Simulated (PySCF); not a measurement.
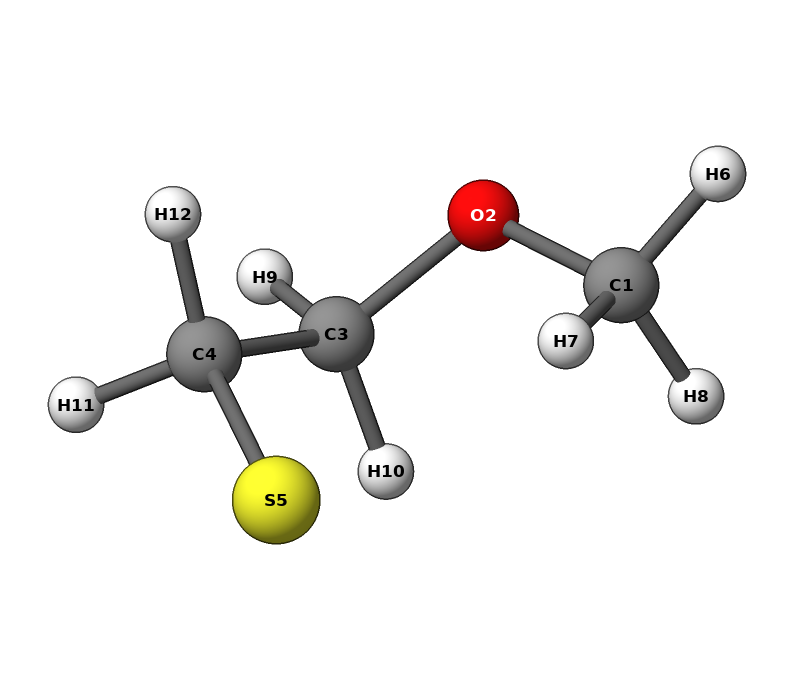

The questions are on isotropic NMR shieldings of the H atoms. The species has charge −1 and is a spin singlet. The computed structure is the end point of a PBE0-D3(BJ)/def2-SVP optimisation. No frequency run is at hand to confirm it as a minimum. Method: GIAO ωB97X-D/pcSseg-2 NMR shielding, non-relativistic, gas phase (PySCF 2.14.0).

Which H atom is the most shielded (lowest chemical shift)?

H11 (28.51 ppm).

Which H atom is the least shielded (highest chemical shift)?

H7 (23.26 ppm).

How wide is the range of H shifts?

5.25 ppm.

Give the isotropic NMR shieldings of the H atoms atom by atom.

```csv
atom,σ (ppm)
H6,28.37
H7,23.26
H8,28.46
H9,27.60
H10,28.17
H11,28.51
H12,28.36
```

Timing: the wB97X-D/pcSseg-2 NMR shielding run behind this (12 atoms in its input) took 43 s of wall time on one thread (processor not recorded).
